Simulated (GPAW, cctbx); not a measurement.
# How the cutoff changes the density of BaIrO₃

BaIrO₃, cubic, space group Pm3̄m (No. 221), a = 4.069 Å. Three structure factors of the conventional cell, by PBE in GPAW, with cutoffs from 250 eV to 750 eV on a 5 × 5 × 5 mesh. The cell and the atoms were relaxed with PBE first.

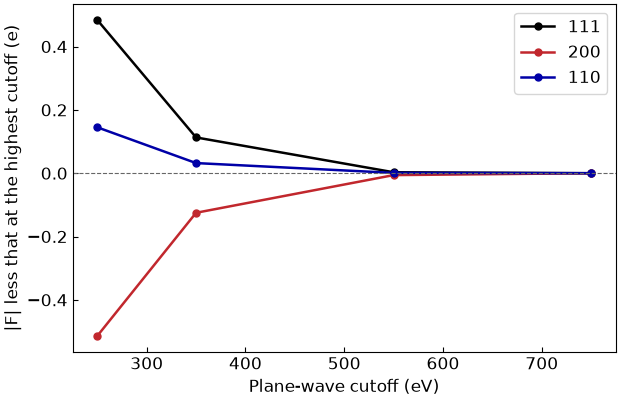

At 250 eV the worst of the three is off by 0.514 e from the last run. From 550 eV on, all three stay within 0.01 e of it. Bonding changes these structure factors by 0.72, 0.39 and 0.37 e, against which the error of the coarsest run isn't small.

Unless a measurement is named, the values are calculated.

Wall times of the underlying runs (BaIrO3), on shared hosts:

| program | run | level | atoms | k-mesh | cutoff | hardware | runs | wall time |
| --- | --- | --- | --- | --- | --- | --- | --- | --- |
| GPAW | SCF and density | PBE | 5 | 5×5×5 | 550 eV | 4 MPI ranks of AMD EPYC 9B14 (Zen 4) | 1 | 7.8 s |
| cctbx | structure factors | – | – | – | – | 1 thread of AMD EPYC 9B14 (Zen 4) | 3 | 0.22 to 0.27 s each |
| GPAW | SCF and density | PBE | 5 | 5×5×5 | 250 eV | 4 MPI ranks of AMD EPYC 9B14 (Zen 4) | 1 | 5.1 s |
| GPAW | SCF and density | PBE | 5 | 5×5×5 | 350 eV | 4 MPI ranks of AMD EPYC 9B14 (Zen 4) | 1 | 6.1 s |
| GPAW | SCF and density | PBE | 5 | 5×5×5 | 750 eV | 4 MPI ranks of AMD EPYC 9B14 (Zen 4) | 1 | 9.2 s |

Each time is that of one step. Some steps read the files of earlier runs, which need not all be listed here.
